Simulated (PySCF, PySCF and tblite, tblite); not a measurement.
# C₅H₈F₂: telling isomers apart by computed NMR

Can the signals of one isomer of C₅H₈F₂ be assigned among several candidates?

Computed with tblite 0.8.0 (tight binding) and PySCF 2.14.0 (DFT, with response routines of our own); each step states its level. Atoms count from 0 throughout.

## 1. The molecule as given

15 atoms, charge 0, multiplicity 1; geometry from: MMFF94s geometry. This is the first candidate.

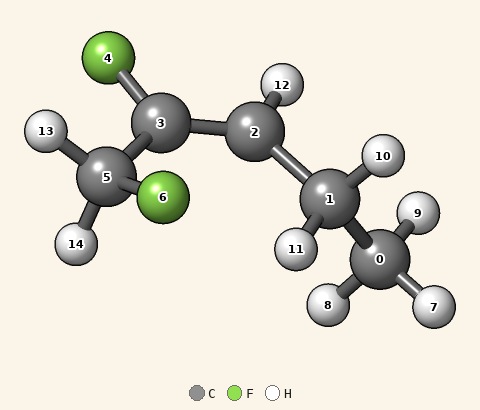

The starting geometry (carbon grey, fluorine green, hydrogen white), atoms numbered.

## 2. GFN2-xTB relaxation, isomer A, conformer 1

What the job is given:

```
{"job": {"xc": "GFN2-xTB", "basis": "xTB", "kind": "relax"}, "charge": 0, "multiplicity": 1}
C     -2.032700    -0.202800    -0.789900
C     -0.551500     0.045300    -0.959500
C      0.001800     0.868700     0.180300
C      1.025600     0.591600     0.975700
F      1.300900     1.496800     1.954700
C      1.921300    -0.612100     0.920200
F      2.106300    -1.068000    -0.349700
H     -2.413500    -0.791800    -1.621000
H     -2.251800    -0.744600     0.139500
H     -2.600800     0.742900    -0.766000
H     -0.368400     0.565800    -1.895100
H     -0.052900    -0.933300    -1.017600
H     -0.528000     1.815800     0.366900
H      2.919200    -0.348700     1.306700
H      1.519900    -1.417600     1.532800
```

Started as:

```sh
$ OMP_NUM_THREADS=1 python ens_run.py task.json out
```

The driver reads the study from task.json and runs its stages one after another.

The program printed:

```text
step      E/eV     max force
  0    -659.10440    0.952
  1    -659.14593    0.441
  2    -659.15514    0.340
  3    -659.16302    0.200
  4    -659.16644    0.191
  5    -659.16910    0.159
  6    -659.17126    0.192
  7    -659.17361    0.170
  8    -659.17510    0.117
  9    -659.17594    0.089
 10    -659.17644    0.077
 11    -659.17678    0.057
 12    -659.17703    0.038
 13    -659.17703    0.038
 14    -659.17715    0.033
 15    -659.17738    0.035
 16    -659.17748    0.041
 17    -659.17770    0.036
 18    -659.17792    0.042
 19    -659.17810    0.045
 20    -659.17828    0.036
 21    -659.17846    0.033
 22    -659.17864    0.033
 23    -659.17881    0.039
 24    -659.17899    0.038
 25    -659.17917    0.034
 26    -659.17930    0.029
 27    -659.17940    0.027
 28    -659.17946    0.021
 29    -659.17951    0.019
 30    -659.17957    0.022
 31    -659.17966    0.033
 32    -659.17979    0.036
 33    -659.17993    0.032
 34    -659.18005    0.030
 35    -659.18018    0.035
 36    -659.18034    0.040
 37    -659.18056    0.045
 38    -659.18089    0.056
 39    -659.18131    0.058
 40    -659.18177    0.049
 41    -659.18219    0.050
 42    -659.18253    0.050
 43    -659.18283    0.048
 44    -659.18309    0.037
 45    -659.18330    0.041
 46    -659.18337    0.057
 47    -659.18363    0.042
 48    -659.18381    0.030
 49    -659.18410    0.023
 50    -659.18426    0.030
 51    -659.18440    0.034
 52    -659.18452    0.034
 53    -659.18474    0.034
 54    -659.18488    0.032
 55    -659.18505    0.029
 56    -659.18523    0.032
 57    -659.18550    0.040
 58    -659.18578    0.045
 59    -659.18597    0.028
 60    -659.18607    0.019
 61    -659.18612    0.018
 62    -659.18616    0.017
 63    -659.18621    0.025
 64    -659.18626    0.015
 65    -659.18630    0.015
 66    -659.18632    0.016
 67    -659.18635    0.013
 68    -659.18637    0.011
 69    -659.18638    0.009
 70    -659.18638    0.008
 71    -659.18639    0.008
 72    -659.18641    0.007
 73    -659.18642    0.010
 74    -659.18644    0.013
 75    -659.18646    0.016
 76    -659.18649    0.015
 77    -659.18653    0.014
 78    -659.18656    0.010
 79    -659.18657    0.010
 80    -659.18658    0.009
 81    -659.18659    0.009
 82    -659.18660    0.008
 83    -659.18661    0.008
 84    -659.18662    0.009
 85    -659.18662    0.009
 86    -659.18663    0.006
 87    -659.18664    0.005
 88    -659.18664    0.004
```

Gain 0.082 eV; displacement 0.16 Å root mean square.

GFN2-xTB relaxation, isomer A, conformer 2:

What the job is given:

```
{"job": {"xc": "GFN2-xTB", "basis": "xTB", "kind": "relax"}, "charge": 0, "multiplicity": 1}
C      1.913400    -0.457400     0.585000
C      0.935300    -0.439900    -0.598500
C      0.120700     0.801900    -0.605600
C     -1.182800     0.940500    -0.280100
F     -1.714000     2.171700    -0.403300
C     -2.098400    -0.123200     0.273000
F     -1.424400    -1.133400     0.887000
H      1.372800    -0.430700     1.543900
H      2.524200    -1.363500     0.563800
H      2.572600     0.408700     0.560200
H      0.316100    -1.346700    -0.569400
H      1.505900    -0.498100    -1.522900
H      0.617000     1.701500    -0.951100
H     -2.756400     0.318600     1.018700
H     -2.706700    -0.542000    -0.522700
```

The program printed:

```text
step      E/eV     max force
  0    -659.07865    2.268
  1    -659.11350    1.853
  2    -659.13845    0.426
  3    -659.14652    0.305
  4    -659.15565    0.229
  5    -659.15820    0.150
  6    -659.16187    0.200
  7    -659.16419    0.198
  8    -659.16639    0.144
  9    -659.16767    0.096
 10    -659.16850    0.082
 11    -659.16904    0.071
 12    -659.16954    0.059
 13    -659.16997    0.055
 14    -659.17029    0.049
 15    -659.17053    0.051
 16    -659.17076    0.041
 17    -659.17099    0.034
 18    -659.17099    0.034
 19    -659.17110    0.029
 20    -659.17130    0.043
 21    -659.17137    0.042
 22    -659.17153    0.053
 23    -659.17176    0.043
 24    -659.17187    0.033
 25    -659.17202    0.033
 26    -659.17215    0.043
 27    -659.17230    0.033
 28    -659.17244    0.034
 29    -659.17259    0.037
 30    -659.17273    0.034
 31    -659.17288    0.035
 32    -659.17303    0.036
 33    -659.17319    0.032
 34    -659.17338    0.048
 35    -659.17358    0.045
 36    -659.17378    0.040
 37    -659.17396    0.034
 38    -659.17409    0.032
 39    -659.17419    0.035
 40    -659.17428    0.032
 41    -659.17439    0.034
 42    -659.17455    0.035
 43    -659.17475    0.041
 44    -659.17501    0.049
 45    -659.17539    0.058
 46    -659.17593    0.084
 47    -659.17666    0.091
 48    -659.17743    0.071
 49    -659.17809    0.059
 50    -659.17863    0.048
 51    -659.17910    0.050
 52    -659.17914    0.103
 53    -659.17947    0.064
 54    -659.17978    0.039
 55    -659.17993    0.036
 56    -659.18043    0.051
 57    -659.18061    0.050
 58    -659.18088    0.041
 59    -659.18111    0.041
 60    -659.18139    0.046
 61    -659.18164    0.051
 62    -659.18193    0.043
 63    -659.18219    0.039
 64    -659.18242    0.038
 65    -659.18262    0.041
 66    -659.18280    0.037
 67    -659.18298    0.030
 68    -659.18313    0.031
 69    -659.18327    0.025
 70    -659.18335    0.024
 71    -659.18340    0.020
 72    -659.18346    0.016
 73    -659.18351    0.016
 74    -659.18354    0.013
 75    -659.18356    0.014
 76    -659.18358    0.015
 77    -659.18362    0.015
 78    -659.18367    0.021
 79    -659.18373    0.025
 80    -659.18379    0.019
 81    -659.18383    0.016
 82    -659.18389    0.017
 83    -659.18395    0.022
 84    -659.18402    0.027
 85    -659.18409    0.024
 86    -659.18415    0.018
 87    -659.18420    0.013
 88    -659.18422    0.009
 89    -659.18423    0.006
 90    -659.18423    0.006
 91    -659.18423    0.005
 92    -659.18424    0.005
 93    -659.18424    0.004
```

The energy fell by 0.106 eV, and the atoms moved 0.21 Å (root mean square).

## 3. Shieldings, isomer A, conformer 1: PBE0/pcSseg-1 in acetonitrile

What the job is given:

```
{"job": {"xc": "PBE0", "basis": "pcSseg-1", "solvent": "acetonitrile", "kind": "nmr", "pop": true}, "charge": 0, "multiplicity": 1}
C     -2.061287    -0.197335    -0.757956
C     -0.555223     0.003338    -0.917427
C     -0.019722     0.882818     0.162528
C      1.021647     0.607601     0.929896
F      1.391685     1.494868     1.892086
C      1.914987    -0.598293     0.902598
F      2.380263    -0.850282    -0.366415
H     -2.443673    -0.824428    -1.559101
H     -2.282804    -0.677494     0.192477
H     -2.581268     0.757267    -0.789553
H     -0.358131     0.480477    -1.881450
H     -0.047995    -0.960665    -0.916223
H     -0.537578     1.818646     0.321404
H      2.788264    -0.425053     1.539074
H      1.386421    -1.503475     1.226150
```

The program printed:

```text
coarse grid: 12568 points
cycle   1  E = -394.4078259466  dE =  7.507e-01  |g| = 6.449e-01  |ddm| = 3.306e+00
cycle   2  E = -394.3415466009  dE =  6.628e-02  |g| = 9.028e-01  |ddm| = 9.930e-01
cycle   3  E = -394.4816502144  dE = -1.401e-01  |g| = 7.589e-02  |ddm| = 6.055e-01
cycle   4  E = -394.4827645723  dE = -1.114e-03  |g| = 3.468e-02  |ddm| = 8.046e-02
cycle   5  E = -394.4830230976  dE = -2.585e-04  |g| = 9.277e-03  |ddm| = 2.822e-02
cycle   6  E = -394.4830388994  dE = -1.580e-05  |g| = 3.323e-03  |ddm| = 9.050e-03
cycle   7  E = -394.4830414030  dE = -2.504e-06  |g| = 4.897e-04  |ddm| = 2.646e-03
final grid: 122224 points
cycle   8  E = -394.5389455730  dE = -4.508e-05  |g| = 8.302e-03  |ddm| = 2.576e-02
cycle   9  E = -394.5389389485  dE =  6.624e-06  |g| = 1.053e-02  |ddm| = 1.350e-02
cycle  10  E = -394.5389617697  dE = -2.282e-05  |g| = 1.285e-03  |ddm| = 7.376e-03
cycle  11  E = -394.5389620270  dE = -2.573e-07  |g| = 2.113e-04  |ddm| = 1.047e-03
cycle  12  E = -394.5389620333  dE = -6.310e-09  |g| = 1.003e-04  |ddm| = 1.933e-04
cycle  13  E = -394.5389620355  dE = -2.113e-09  |g| = 2.499e-05  |ddm| = 8.518e-05
cycle  14  E = -394.5389620356  dE = -1.214e-10  |g| = 8.174e-06  |ddm| = 2.308e-05
converged SCF energy = -394.5389620356

GIAO shielding tensors (ppm)
atom      isotropic    diamagn.    paramagn.     s11        s22        s33       span
  0 C      170.945     247.439     -76.494    159.894    165.300    187.641     27.747
  1 C      164.072     247.294     -83.222    153.371    164.057    174.787     21.416
  2 C       62.582     259.735    -197.153    -35.025     75.306    147.466    182.491
  3 C       21.582     255.039    -233.457    -73.693     67.160     71.278    144.971
  4 F      284.836     475.683    -190.846    228.220    299.433    326.856     98.636
  5 C      103.323     242.108    -138.785     72.551     85.036    152.382     79.831
  6 F      424.742     475.773     -51.032    382.493    402.869    488.863    106.370
  7 H       30.415      28.546       1.869     25.910     27.707     37.628     11.718
  8 H       30.786      30.153       0.633     26.693     29.202     36.463      9.769
  9 H       30.598      29.344       1.254     26.589     28.590     36.616     10.027
 10 H       29.412      30.218      -0.805     24.475     28.259     35.503     11.028
 11 H       29.361      32.477      -3.117     23.939     29.592     34.550     10.611
 12 H       25.837      32.164      -6.327     23.326     25.166     29.018      5.691
 13 H       26.325      26.195       0.130     22.162     26.514     30.300      8.138
 14 H       25.815      28.610      -2.795     22.906     25.460     29.078      6.172
```

Run time: 27 s. Hardware: 1 thread of Arm Neoverse V1, shared host.

In short: HOMO -7.22 eV, LUMO 0.10 eV; dipole 1.83 D.

Orbitals, density, ELF and potential are computed afterwards from the orbital file.

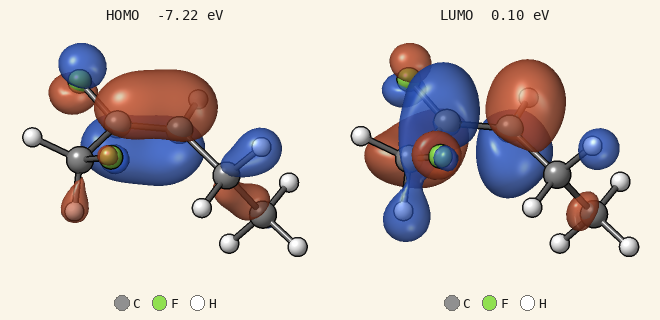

Frontier orbitals at PBE0/pcSseg-1; each surface holds 70 % of the orbital's density, blue and red mark the sign.

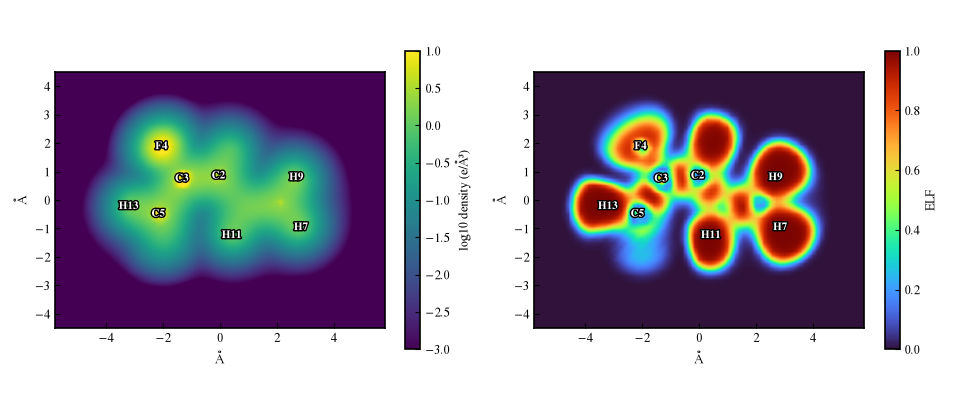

Density (left) and ELF (right) in a plane through or near 8 of the atoms.

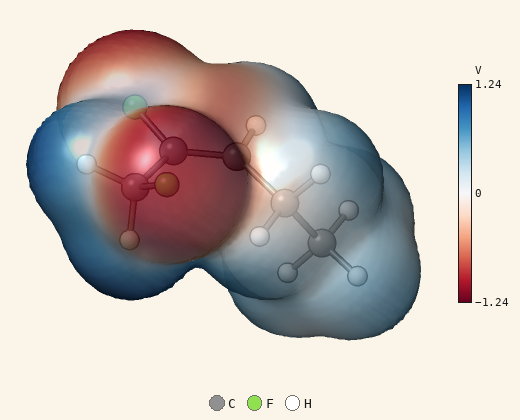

The potential that a unit positive charge feels on the 0.002 e/bohr³ surface, from -1.08 V near F6 to 1.24 V near H14.

## 4. Shieldings, isomer A, conformer 2: PBE0/pcSseg-1 in acetonitrile

What the job is given:

```
{"job": {"xc": "PBE0", "basis": "pcSseg-1", "solvent": "acetonitrile", "kind": "nmr", "pop": false}, "charge": 0, "multiplicity": 1}
C      1.909611    -0.481470     0.534064
C      0.906007    -0.439644    -0.619813
C      0.129443     0.834975    -0.589924
C     -1.132186     0.949755    -0.209533
F     -1.721209     2.175452    -0.220170
C     -2.075120    -0.122976     0.252289
F     -1.512182    -0.891524     1.243052
H      1.382381    -0.466560     1.484243
H      2.504374    -1.389612     0.481130
H      2.577688     0.375600     0.492276
H      0.239741    -1.298443    -0.546695
H      1.445236    -0.498550    -1.568302
H      0.661822     1.735051    -0.863897
H     -2.977236     0.334605     0.670341
H     -2.342784    -0.808669    -0.560973
```

The program printed:

```text
coarse grid: 12568 points
cycle   1  E = -394.4083089241  dE =  7.510e-01  |g| = 6.443e-01  |ddm| = 3.304e+00
cycle   2  E = -394.3406832393  dE =  6.763e-02  |g| = 9.045e-01  |ddm| = 9.864e-01
cycle   3  E = -394.4823630122  dE = -1.417e-01  |g| = 7.551e-02  |ddm| = 6.027e-01
cycle   4  E = -394.4834538626  dE = -1.091e-03  |g| = 3.528e-02  |ddm| = 8.138e-02
cycle   5  E = -394.4837202944  dE = -2.664e-04  |g| = 9.114e-03  |ddm| = 2.859e-02
cycle   6  E = -394.4837353351  dE = -1.504e-05  |g| = 3.373e-03  |ddm| = 8.932e-03
cycle   7  E = -394.4837379119  dE = -2.577e-06  |g| = 4.840e-04  |ddm| = 2.653e-03
final grid: 122224 points
cycle   8  E = -394.5390491137  dE = -4.352e-05  |g| = 8.724e-03  |ddm| = 2.741e-02
cycle   9  E = -394.5390405345  dE =  8.579e-06  |g| = 1.139e-02  |ddm| = 1.403e-02
cycle  10  E = -394.5390664293  dE = -2.589e-05  |g| = 1.234e-03  |ddm| = 7.717e-03
cycle  11  E = -394.5390666745  dE = -2.452e-07  |g| = 2.221e-04  |ddm| = 1.010e-03
cycle  12  E = -394.5390666818  dE = -7.260e-09  |g| = 9.642e-05  |ddm| = 1.979e-04
cycle  13  E = -394.5390666837  dE = -1.904e-09  |g| = 2.624e-05  |ddm| = 8.429e-05
cycle  14  E = -394.5390666838  dE = -1.361e-10  |g| = 7.771e-06  |ddm| = 2.391e-05
converged SCF energy = -394.5390666838

GIAO shielding tensors (ppm)
atom      isotropic    diamagn.    paramagn.     s11        s22        s33       span
  0 C      169.172     247.965     -78.793    155.408    165.067    187.041     31.633
  1 C      163.836     247.871     -84.035    151.612    166.009    173.888     22.276
  2 C       62.411     259.641    -197.230    -37.212     73.416    151.029    188.241
  3 C       20.781     255.439    -234.658    -75.279     65.452     72.170    147.449
  4 F      284.282     475.531    -191.249    227.472    300.275    325.099     97.627
  5 C      103.002     240.745    -137.742     71.474     84.843    152.691     81.217
  6 F      426.930     477.686     -50.756    383.905    406.112    490.773    106.868
  7 H       30.864      30.892      -0.028     26.352     30.447     35.794      9.443
  8 H       30.352      28.878       1.473     26.096     27.307     37.652     11.556
  9 H       30.526      29.740       0.786     26.650     28.514     36.415      9.764
 10 H       29.391      32.379      -2.989     25.689     28.849     33.634      7.945
 11 H       29.565      29.959      -0.394     24.827     27.641     36.228     11.401
 12 H       25.641      31.820      -6.179     23.504     25.103     28.317      4.812
 13 H       26.330      26.152       0.178     22.079     26.384     30.525      8.446
 14 H       25.763      27.617      -1.854     22.642     25.206     29.441      6.799
```

It took 18 s on 1 thread of Arm Neoverse V1, shared host.

In short: HOMO -7.22 eV, LUMO 0.12 eV; dipole 1.72 D.

## 5. Boltzmann average, isomer A: properties at PBE0/pcSseg-1 in acetonitrile

What the job is given:

```
{"job": {"study": "conf", "smiles": "CC/C=C(/F)CF", "search": {"seed": 9213, "n_embed": 90, "ff_keep": 18, "window": 2.5, "nmax": 6, "temps": [250, 298.15, 350], "t_ref": 298.15, "order": 0.001}, "level": {"nmr": {"xc": "PBE0", "basis": "pcSseg-1", "solvent": "acetonitrile"}}, "kind": "conf"}, "charge": 0, "multiplicity": 1}
C      1.909611    -0.481470     0.534064
C      0.906007    -0.439644    -0.619813
C      0.129443     0.834975    -0.589924
C     -1.132186     0.949755    -0.209533
F     -1.721209     2.175452    -0.220170
C     -2.075120    -0.122976     0.252289
F     -1.512182    -0.891524     1.243052
H      1.382381    -0.466560     1.484243
H      2.504374    -1.389612     0.481130
H      2.577688     0.375600     0.492276
H      0.239741    -1.298443    -0.546695
H      1.445236    -0.498550    -1.568302
H      0.661822     1.735051    -0.863897
H     -2.977236     0.334605     0.670341
H     -2.342784    -0.808669    -0.560973
```

The program printed:

```text
conformer  sym    E(xTB)   E(DFT)   G(298.15 K)  weight  dipole/D
    1     C1      0.000    0.190    0.033   0.4859    1.835
    2     C1      0.055    0.000    0.000   0.5141    1.724

mean shielding (ppm) by class
class atoms           250 K   298.15 K      350 K
  0 C  0            170.014    170.034    170.049
  1 C  1            163.948    163.951    163.953
  2 C  2             62.492     62.494     62.496
  3 C  3             21.161      21.17     21.177
  4 F  4            284.545    284.551    284.556
  5 C  5            103.155    103.158    103.161
  6 F  6             425.89    425.867    425.848
  7 H  7,8,9          30.59      30.59      30.59
  8 H  10,11         29.435     29.434     29.433
  9 H  12            25.734     25.736     25.738
 10 H  13,14         26.058     26.058     26.058
```

The search (ETKDG, MMFF94s, GFN2-xTB) embedded 90 structures, kept 2 distinct ones after the force field and 2 after xTB; 2 were carried on (window 2.5 kcal/mol at the search's own energies). Energies: PBE0/pcSseg-1 in acetonitrile with D3(BJ).

The conformers at 298 K:

```csv
no.,group,mirror pair,ΔE xTB,ΔE DFT,ΔG,weight (%),μ (D),C0–C1–C2–C3 (°),F4–C3–C5–F6 (°),"A, B, C (GHz)"
1,C1,yes,0.00,0.19,0.03,48.6,1.83,129,-129,"3.38, 1.72, 1.23"
2,C1,yes,0.06,0.00,0.00,51.4,1.72,-106,-130,"3.32, 1.91, 1.35"
```

Energies in kcal/mol. ΔG holds xTB vibrations and rotation, symmetry numbers and mirror pairs.

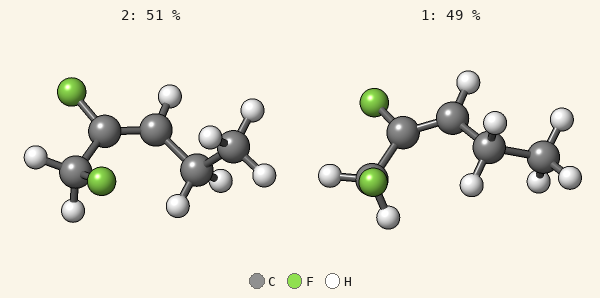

The conformers with their weights.

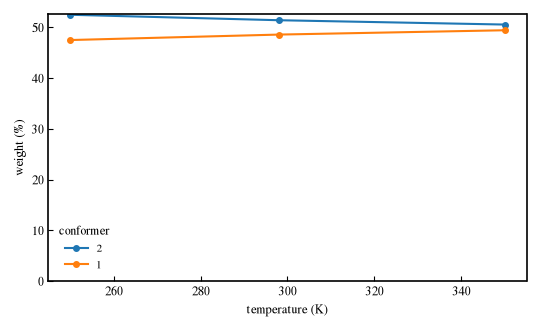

Weights against temperature.

How the weights hang on the way they are made:

```csv
scheme,2,1,mean μ (D)
DFT free energy,51,49,1.78
"DFT energy, symmetry counted",58,42,1.77
DFT energy alone,58,42,1.77
"xTB energy, symmetry counted",48,52,1.78
xTB free energy,41,59,1.79
lowest conformer only,100,0,1.72
equal weights,50,50,1.78
```

Shifts against references run at the same level (¹³C TMS 187.9, ¹⁹F CFCl3 174.7, ¹H TMS 31.69 ppm of shielding), by class of atoms, at 298 K:

```csv
atoms,environment,no. 2,no. 1,average
C3,fully substituted alkene carbon,167.1,166.3,166.7
C2,alkene CH,125.5,125.3,125.4
C5,allylic sp3 CH2 bonded to F,84.9,84.5,84.7
C1,allylic sp3 CH2,24.0,23.8,23.9
C0,methyl carbon,18.7,16.9,17.8
H12,hydrogen on an alkene CH,6.05,5.85,5.95
"H13, H14",hydrogen on an allylic sp3 CH2 bonded to F,5.64,5.62,5.63
"H10, H11",hydrogen on an allylic sp3 CH2,2.21,2.30,2.26
"H7, H8, H9",hydrogen on a methyl carbon,1.11,1.09,1.10
F4,vinylic fluorine,-109.6,-110.2,-109.9
F6,fluorine on an sp3 carbon,-252.3,-250.1,-251.2
```

Effective distances for nuclear Overhauser effects, ⟨r⁻⁶⟩^(−1/6) over all pairs of two classes (Å): H7···H10 2.60; H10···H12 2.71; H7···H12 2.97; H10···H13 3.21.

[end of part 1 of 3]
